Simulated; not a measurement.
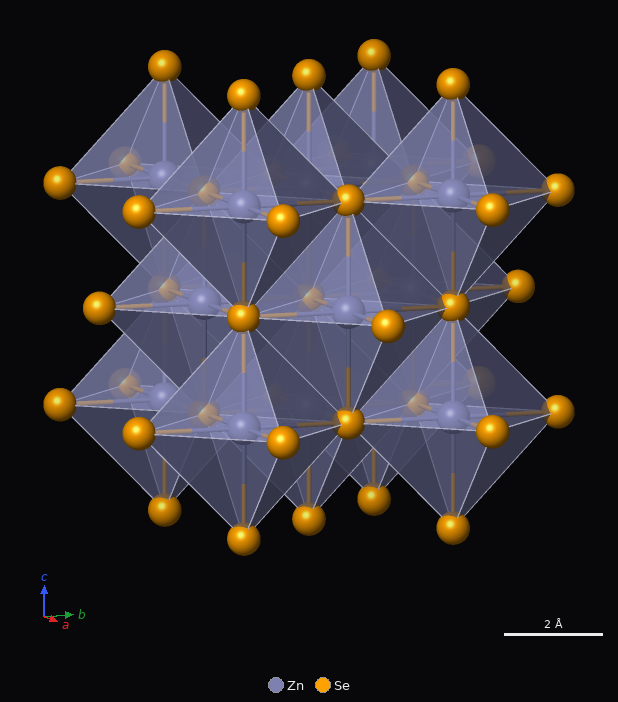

*The input geometry (polyhedral view of the cell 4 times as large as that of the calculation, set on its symmetry axes, seen slightly off an axis; polyhedra are completed across the faces of the cell).*

# ZnSe: single-point calculation

- system: ZnSe (2 atoms in the cell)
- method: DFT, PBE, PAW with the program's default frozen-core files, scalar-relativistic, no spin polarisation

Its volume is 0.62 times that of the source entry. It belongs to a series of runs on one base structure; here: volume scaled by 0.62, to set the pressure.

Output
```
Engine: dft, x86_64-unknown-linux-gnu
Pseudopotentials: kind: paw
Pseudopotential: Zn, paw, valence charge 12, recommended cutoff 420 eV (normal), Zn.paw
Pseudopotential: Se, paw, valence charge 16, recommended cutoff 420 eV (normal), Se.paw
Functional definition: PBE
  parameter kappa = 0.804
  parameter beta = 0.06672455060314922
  exchange = pbe_x(kappa = kappa, mu = beta*pi^2/3)
  correlation = pbe_c(beta = beta)
Crystal: 2 atoms, lattice volume = 23.971 Å³
Basis set: ecut = 420 eV, 459 PW (Γ), exchange–correlation on 48×48×48 points (8 copies of the dense FFT grid, shifted against one another)
Bands: 18, of which v1, the nominal top of the filled ones, is band 14 counted from 1 (13 counted from 0)
Symmetry: 48 space group operations
Space group: Fm-3m (ITA 225), of the structure as read, at distance tolerance 2.9e-5 Å
k-points: 145 of 4096
Non-local potential: Zn, projectors of the file, l = 0: 2, l = 1: 2, l = 2: 3, l = 3: 1
Non-local potential: Se, projectors of the file, l = 0: 2, l = 1: 2, l = 2: 3, l = 3: 1
PAW form: soft (Blöchl's): semilocal exchange-correlation on the pseudo side does not see the compensation charge
PAW one-centre angular grid: Zn, 590 points (default); XC on 64 Gauss nodes
PAW one-centre angular grid: Se, 590 points (default); XC on 64 Gauss nodes
Initial density: superposition of atomic densities (neutral atoms: chi_scale 0, normalization atom), corrected by the library's trained network
Initial wavefunctions: pseudopotential atomic-orbital guess
Functional: x = pbe(κ = 0.804, μ = 0.2195149727645171), c = pbe(β = 0.06672455060314922)
SCF iter   1: F=—  HF=-8785.959843 eV  |F-HF|=—  |Δ(HF+E_count)|=         —  Δρ=3.07e-3  dr2=1.13e-3  ethr=1.77e-3  ⟨swp⟩=5.1  Hψ=13336  notcnv=0
preconditioner: auto → Kerker (q_TF=auto, 2.800 Å⁻¹)  [metal: Δε(μ)=0.005 eV  Ē_g=15.140 eV  σ=0.100 eV  W_gap=0.01  n_scr=14 (ndim 8)  ℏωp=32.2 eV  f_vac=0.000  D(μ)=0.39/eV (n_scr^D=0)]
SCF iter   2: F=—  HF=-8785.959689 eV  |F-HF|=—  |Δ(HF+E_count)|=   1.54e-4  Δρ=6.41e-4  dr2=3.96e-5  ethr=4.05e-6  ⟨swp⟩=2.2  Hψ=5615  notcnv=0
SCF iter   3: F=—  HF=-8785.959655 eV  |F-HF|=—  |Δ(HF+E_count)|=   3.31e-5  Δρ=7.71e-4  dr2=8.00e-5  ethr=1.41e-7  ⟨swp⟩=2.1  Hψ=4731  notcnv=0
SCF iter   4: F=—  HF=-8785.959651 eV  |F-HF|=—  |Δ(HF+E_count)|=   4.61e-6  Δρ=1.85e-4  dr2=6.29e-6  ethr=1.41e-7  ⟨swp⟩=2.1  Hψ=4329  notcnv=0
SCF iter   5: F=—  HF=-8785.959650 eV  |F-HF|=—  |Δ(HF+E_count)|=   1.11e-6  Δρ=7.16e-5  dr2=1.07e-6  ethr=2.25e-8  ⟨swp⟩=2.0  Hψ=4636  notcnv=0
SCF iter   6: F=-8785.959650 eV  HF=-8785.959650 eV  |F-HF|=6.11e-9  |Δ(HF+E_count)|=   1.60e-7  Δρ=2.58e-5  dr2=7.74e-8  ethr=3.57e-10  ⟨swp⟩=4.2  Hψ=12032  notcnv=0
SCF 1 converged in 6 iterations: F = -8785.959650 eV  dr2 = 7.74e-8
  greatest PAW one-centre occupation: 1.000 electrons in one spin orbital (limit 2), on the Se atom at site 1 (counted from 0), in its partial waves of l = 2
SCF converged after 6 iterations
Free energy (F): -8785.959650 eV
Harris-Foulkes:  -8785.959650 eV  (|F-HF|=6.11e-9)
Internal energy: -8785.946720 eV  (E = F + TS)
E sigma→0 (E₀):  -8785.953185 eV
Entropy (-TS):   -0.012930 eV (-6.465 meV/atom)
Fermi energy:    18.829631 eV
--- Per-component energies (eV) ---
  E_band       = -103.459333
  E_kinetic    = 267.889107
  E_local      = -3028.082130  (includes V_loc(G=0)·N_el)
  E_nonlocal   = 16.867918
  E_hartree    = 1485.709460
  E_xc         = -250.360434
  E_vxc        = -162.150919  (∫ρ·V_xc dr)
  E_paw        = -3734.850225  (= ΣΔE_a)
  E_vpaw       = -169.409409  (= ΣTr[D̂ρ^β])
  E_aug_tail   = -0.000985  (compensation charges beyond the density's cutoff)
  E_ewald      = -3543.119431
  E_smearing   = -0.012930  (= −TS)
  E_closure    = -0.000000  (closes the sum)
  Σ components = -8785.959650   (vs F -8785.959650, Δ=0.00e0)
--- Forces (eV/Å), atoms counted from 1 ---
  atom   1  Zn    -0.00000000    -0.00000000    -0.00000000
  atom   2  Se     0.00000000    -0.00000000     0.00000000
  max |Σ_I F_I| component: 1.15e-29 eV/Å
--- Stress (GPa, compression-positive) ---
      100.823894      -0.000000       0.000000
       -0.000000     100.823894       0.000000
        0.000000      -0.000000     100.823894
  P = ⅓ Tr σ = 100.8239 GPa (1008.239 kbar)
--- Band table (eV; the first three rows and the last of 145) ---
  k-point 0: bands = ["-29.5911", "-29.5911", "-29.5747", "-29.5747", "-29.5747", "0.1591", "10.1779", "10.1779", "10.1779", "10.1796", "10.1796", "17.7035", "17.7035", "17.7035", "23.7155", "27.2932", "27.2932", "27.2932"]
  k-point 1: bands = ["-29.5910", "-29.5910", "-29.5746", "-29.5745", "-29.5745", "0.2336", "10.1483", "10.1483", "10.1592", "10.1915", "10.1915", "17.1765", "17.7338", "17.7338", "24.0959", "26.7768", "27.3596", "27.3596"]
  k-point 2: bands = ["-29.5909", "-29.5909", "-29.5744", "-29.5740", "-29.5740", "0.4554", "10.0615", "10.0615", "10.0978", "10.2302", "10.2302", "15.9630", "17.8227", "17.8227", "24.4802", "26.6032", "27.3216", "27.3216"]
  k-point 144: bands = ["-29.5924", "-29.5884", "-29.5720", "-29.5720", "-29.5666", "4.0213", "9.5444", "9.5664", "9.5664", "10.6701", "11.5230", "12.0349", "12.0349", "12.7996", "23.7187", "25.7388", "27.2410", "27.2410"]
```

This output came from the following input.

Input file
```yaml
crystal:
  lattice:
    - [0.0, 2.2885055537, 2.2885055537]
    - [2.2885055537, 0.0, 2.2885055537]
    - [2.2885055537, 2.2885055537, 0.0]
  atoms:
    - { symbol: Zn, position: [0.0, 0.0, 0.0] }
    - { symbol: Se, position: [0.5, 0.5, 0.5] }
kpoints:
  mp_grid: { grid: [16, 16, 16] }
scf:
  occupations: { method: fermi_dirac, width: 0.1 }
hamiltonian:
  xc: pbe
  pseudopotentials: { kind: paw }
output:
  forces: true
  stress: true
  eigenvalues: true
```

Command:
```bash
dft run input.yaml --threads 1 --pin off --max-ram 3584MiB --backend cpu --events-out ev --progress --plain --runs-dir out
```

Results in brief

```tsv
quantity	value
outcome	converged
space group (tolerance 0.01 Å)	Fm-3m (225)
electrons treated	28
free energy	−8785.9596 eV
Fermi energy	18.830 eV
pressure	100.82 GPa
largest force (length of the vector)	under 0.001 eV/Å
hardware	1 thread of Intel Xeon (Sapphire Rapids), 64 GiB of memory available, shared host
wall time	2.8 s
peak memory	0.4 GiB
```

Remarks

The cell is under a pressure of 101 GPa at this level, so it is not at its equilibrium volume.
